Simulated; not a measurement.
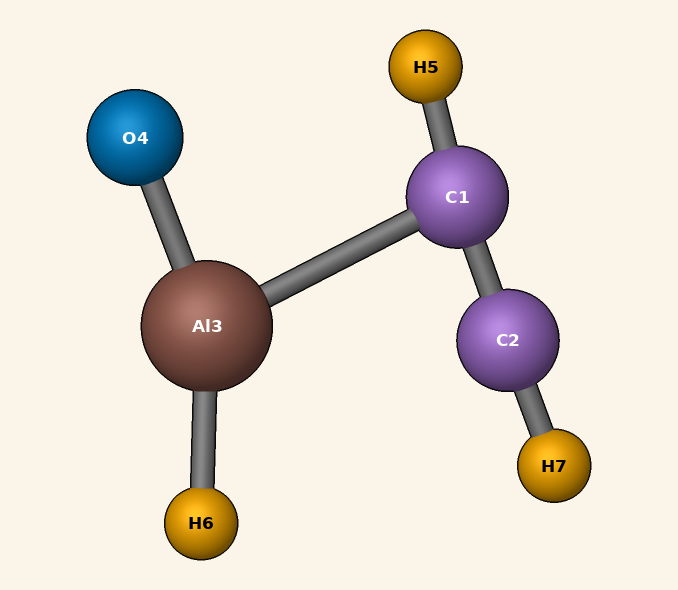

The questions are on Mulliken charges. The geometry was computed by an optimisation with PBE-D4/def2-SVP. No frequency run is at hand to confirm it as a minimum. Method: RKS PBE-D4/def2-SVP.

Question: Which atom carries the highest charge (most positive or least negative)?

Answer: Al3 (0.50 e).

Question: And the lowest?

Answer: O4 (−0.47 e).

List the Mulliken charges.

| atom | value (e) |
| --- | --- |
| C1 | −0.01 |
| C2 | −0.05 |
| Al3 | 0.50 |
| O4 | −0.47 |
| H5 | 0.10 |
| H6 | −0.14 |
| H7 | 0.07 |

Mulliken values depend strongly on the basis set and can even reverse the polarity of a bond.

The run behind this (7 atoms in its input) needed 21 s (wall time) on 2 threads of Arm Neoverse V2. The host was shared with other jobs. The program was a development build.
